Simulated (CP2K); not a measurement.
# GeS (germanium sulfide): PM6

Aim: the energy change on altering one bond length of GeS (germanium sulfide) at PM6, from 2 runs. 

Program for the calculation: CP2K 2026.2.

2 further runs of the same task are left out: 1 that didn't finish, 1 set aside as unsound or not needed.

## 1. The system as given

GeS has 2 atoms, charge 0, and is taken as a singlet. SMILES: `[S+]#[Ge-]`. Geometry: the measured bond length.

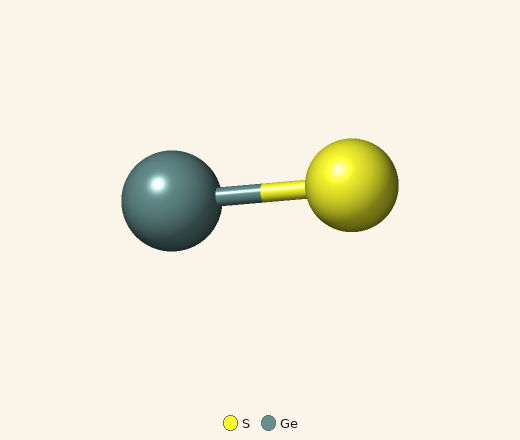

The structure, seen from a chosen angle (sulfur yellow, germanium teal).

## 2. Energy and gradient at PM6

Contents of calc.py:

```python
import numpy as np
from ase import Atoms
from ase.calculators.cp2k import CP2K

atoms = Atoms(['S', 'Ge'],
              positions=[(0.000000, 0.000000, 0.000000),
                         (0.000000, 0.000000, 2.012086)])
atoms.set_cell([16.0, 16.0, 18.0])
atoms.center()
cp2k_input = """
&FORCE_EVAL
 METHOD Quickstep
 &DFT
  &QS
   METHOD PM6
   EPS_DEFAULT 1.0E-10
   &SE
    &COULOMB
     CUTOFF [angstrom] 50
     RC_RANGE [angstrom] 0
    &END COULOMB
    &EXCHANGE
     CUTOFF [angstrom] 50
     RC_RANGE [angstrom] 0
    &END EXCHANGE
   &END SE
  &END QS
  # cluster boundary conditions
  &POISSON
   PERIODIC NONE
   POISSON_SOLVER ANALYTIC
  &END POISSON
  &SCF
   SCF_GUESS ATOMIC
   EPS_SCF 1.0E-06
   MAX_SCF 50
   &OT
    MINIMIZER CG
    PRECONDITIONER FULL_SINGLE_INVERSE
   &END OT
   &OUTER_SCF
    EPS_SCF 1.0E-06
    MAX_SCF 8
   &END OUTER_SCF
  &END SCF
  # extra output
  &PRINT
   &MOMENTS
    PERIODIC F
    REFERENCE COM
    MAX_MOMENT 1
   &END MOMENTS
   &MO_CUBES
    NLUMO 3
    NHOMO -1
    WRITE_CUBE F
   &END MO_CUBES
   &HIRSHFELD OFF
   &END HIRSHFELD
  &END PRINT
 &END DFT
 &SUBSYS
 &END SUBSYS
&END FORCE_EVAL
"""
calculator = CP2K(command="cp2k.psmp -s", label="gas", inp=cp2k_input, basis_set=None, basis_set_file=None, potential_file=None, pseudo_potential=None, xc=None, cutoff=None, max_scf=None, charge=None, uks=False,
            force_eval_method=None, print_level="LOW", poisson_solver=None, stress_tensor=False)
atoms.calc = calculator
print("E / eV:", round(atoms.get_potential_energy(), 6))
forces = atoms.get_forces()
print(np.array2string(forces, precision=5, suppress_small=True))
print("largest force / (eV/A): %.4f" % np.linalg.norm(forces, axis=1).max())
```

Command:

```bash
$ OMP_NUM_THREADS=1 python calc.py
```

Log:

```text
E / eV: -253.612754
[[ 0.00001  0.00001  0.06903]
 [-0.00001 -0.00001 -0.06903]]
largest force / (eV/A): 0.0690
```

gas.out:

```text
CP2K| version string:                                       CP2K version 2026.2
 CP2K| Input file name                                                   gas.inp

[... 16 lines left out ...]
 *** WARNING in qs_kind_types.F:2264 :: Information provided in the input ***
[... 70 lines left out ...]
  Step     Update method      Time    Convergence         Total energy    Change
[... 14 lines left out ...]
  Total energy [eV]:                                         -253.61275377149883
[... 4 lines left out ...]
  outer SCF iter =    1 RMS gradient =   0.71E-06 energy =         -9.3200976146
[... 2 lines left out ...]
 SE_DIPOLE| Dipole type                                             non-periodic
[... 1 line left out ...]
 SE_DIPOLE| Moment [Debye]         -0.00000390      -0.00000162      -2.65833795
[... 2 lines left out ...]
 *** WARNING in qs_scf_post_se.F:140 :: Printing of MO cube files not ***
[... 28 lines left out ...]
 -------------------------------------------------------------------------------
```

Run time: 1.2 s. Hardware: 1 thread of Arm Neoverse V1, shared host.

## 3. The distorted shape

Contents of cp2k_ase.py:

```python
import numpy as np
from ase import Atoms
from ase.calculators.cp2k import CP2K

atoms = Atoms(['S', 'Ge'],
              positions=[(0.106254, -0.016697, 0.049243),
                         (0.090551, 0.045465, 2.015506)])
atoms.set_cell([16.0, 16.1, 18.0])
atoms.center()
cp2k_input = """
&FORCE_EVAL
  METHOD QS
  &DFT
    CHARGE 0
    MULTIPLICITY 1
    &QS
      METHOD PM6
      EPS_DEFAULT 1.0E-10
      &SE
        &COULOMB
          CUTOFF [angstrom] 50
          RC_RANGE [angstrom] 0
        &END COULOMB
        &EXCHANGE
          CUTOFF [angstrom] 50
          RC_RANGE [angstrom] 0
        &END EXCHANGE
      &END SE
    &END QS
    &POISSON
      PERIODIC NONE
      POISSON_SOLVER ANALYTIC
    &END POISSON
    &SCF
      SCF_GUESS ATOMIC
      EPS_SCF 1.0E-06
      MAX_SCF 50
      &OT ON
        MINIMIZER CG
        PRECONDITIONER FULL_SINGLE_INVERSE
      &END OT
      &OUTER_SCF
        EPS_SCF 1.0E-06
        MAX_SCF 8
      &END OUTER_SCF
    &END SCF
    &PRINT
      &MOMENTS
        PERIODIC F
        REFERENCE COM
        MAX_MOMENT 1
      &END MOMENTS
      &MO_CUBES
        NLUMO 3
        NHOMO -1
        WRITE_CUBE F
      &END MO_CUBES
      &HIRSHFELD OFF
      &END HIRSHFELD
    &END PRINT
  &END DFT
  &SUBSYS
  &END SUBSYS
&END FORCE_EVAL
"""
calc = CP2K(command="cp2k.psmp -s", label="molecule", inp=cp2k_input, basis_set=None, basis_set_file=None, potential_file=None, pseudo_potential=None, xc=None, cutoff=None, max_scf=None, charge=None, uks=False,
            force_eval_method=None, print_level="LOW", poisson_solver=None, stress_tensor=False)
atoms.calc = calc
print("E / eV:", round(atoms.get_potential_energy(), 6))
forces = atoms.get_forces()
print(np.array2string(forces, precision=5, suppress_small=True))
print("largest force / (eV/A): %.4f" % np.linalg.norm(forces, axis=1).max())
```

Command:

```bash
$ OMP_NUM_THREADS=1 python cp2k_ase.py
```

Log:

```text
E / eV: -253.590726
[[ 0.00861 -0.0341  -1.07861]
 [-0.00861  0.0341   1.07861]]
largest force / (eV/A): 1.0792
```

molecule.out:

```text
CP2K| version string:                                       CP2K version 2026.2
 CP2K| Input file name                                              molecule.inp

[... 16 lines left out ...]
 *** WARNING in qs_kind_types.F:2264 :: Information provided in the input ***
[... 70 lines left out ...]
  Step     Update method      Time    Convergence         Total energy    Change
[... 14 lines left out ...]
  Total energy [eV]:                                         -253.59072590512528
[... 4 lines left out ...]
  outer SCF iter =    1 RMS gradient =   0.71E-06 energy =         -9.3192881054
[... 2 lines left out ...]
 SE_DIPOLE| Dipole type                                             non-periodic
[... 1 line left out ...]
 SE_DIPOLE| Moment [Debye]          0.01760841      -0.06970186      -2.20458940
[... 2 lines left out ...]
 *** WARNING in qs_scf_post_se.F:140 :: Printing of MO cube files not ***
[... 28 lines left out ...]
 -------------------------------------------------------------------------------
```

Run time: 1.2 s. Hardware: 1 thread of Arm Neoverse V1, shared host.

## 4. Results

Level: PM6.

| quantity | value |
| --- | --- |
| first shape: total energy | -9.32010 Eh |
| first shape: dipole moment | 2.66 D |
| first shape: heat of formation | 36.1 kcal/mol |
| distorted shape: total energy | -9.31929 Eh |
| distorted shape: dipole moment | 2.21 D |
| distorted shape: heat of formation | 36.6 kcal/mol |
| energy change with the S1–Ge2 bond shortened from 2.012 to 1.967 Å | 0.022 eV |

In words: With the S1–Ge2 bond shortened from 2.012 to 1.967 Å the energy rises by 0.02 eV (2.1 kJ/mol). The first shape isn't relaxed at this level, so the change isn't measured from a minimum.
